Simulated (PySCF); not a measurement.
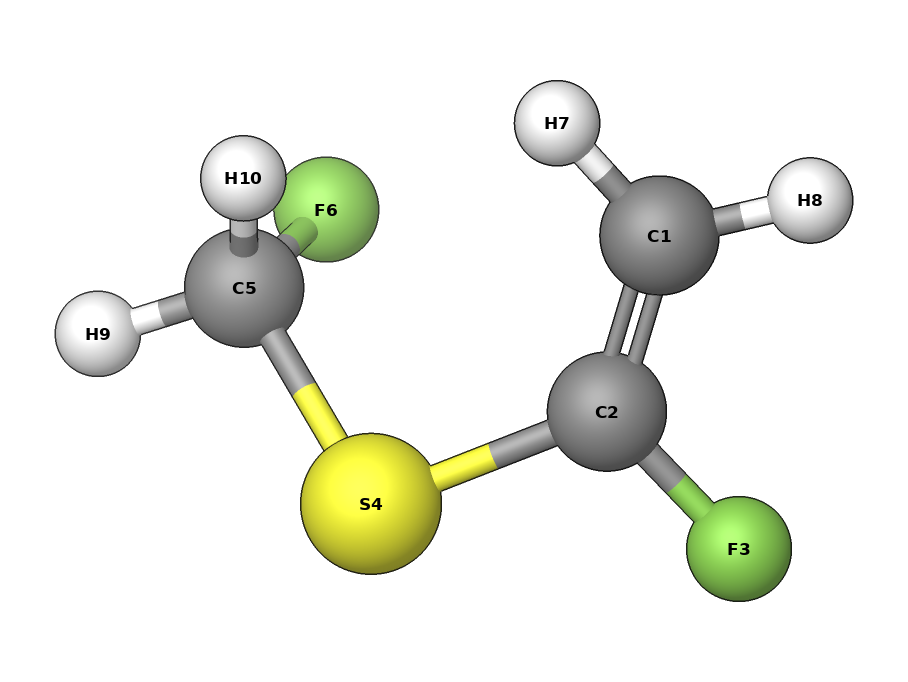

Geometry: a distorted geometry made from a computed GFN2-xTB structure, not a minimum. Electric field gradients from the ground-state density, B3LYP/pcJ-1 (PySCF 2.14.0), non-relativistic apart from any core potentials.

Give the largest field-gradient component, the quadrupole coupling constant and the asymmetry for 33S at S4 (Q = −67.81 mb), 2H at H7 (Q = 2.86 mb), 2H at H8 (Q = 2.86 mb), 2H at H9 (Q = 2.86 mb), 2H at H10 (Q = 2.86 mb).

```csv
atom,V_zz (a.u.),e²qQ/h (MHz),η
S4,−2.838,45.2,0.72
H7,0.337,0.226,0.10
H8,0.330,0.222,0.08
H9,0.279,0.187,0.06
H10,0.278,0.187,0.05
```

The B3LYP/pcJ-1 indirect spin-spin coupling run behind this (10 atoms in its input) took 26 s of wall time on one thread (processor not recorded).
